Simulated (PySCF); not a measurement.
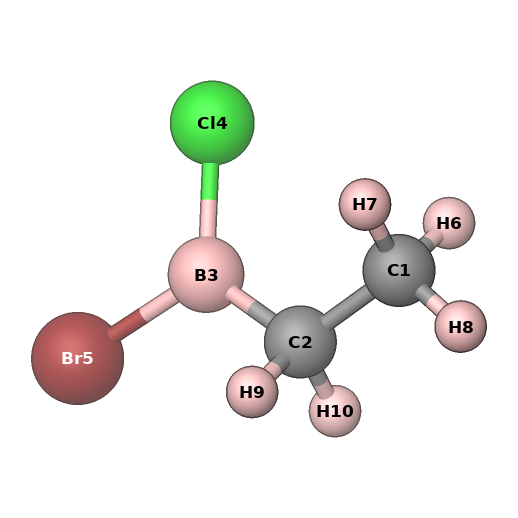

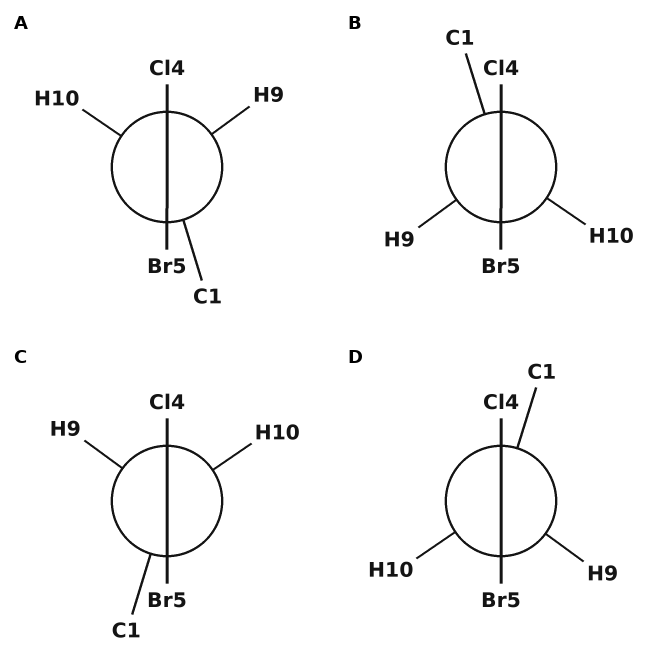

Distant atoms are faded towards the background colour. Bonds that would overlap in a projection are set slightly apart. The computed structure is the end point of a PBE0-D3(BJ)/def2-SVP optimisation. No frequency run is at hand to confirm it as a minimum.

Question: Which Newman projection shows the view along B3–C2, with B3 in front?

Answer: D. The torsion angle Br5–B3–C2–C1 is −179°, antiperiplanar (anti).

Timing: the PBE0-D3(BJ)/def2-SVP geometry optimisation behind this (10 atoms in its input) took 23 s on one thread of Arm Neoverse V2, with a peak memory of 0.45 GiB. The host was shared, so the time is rough.
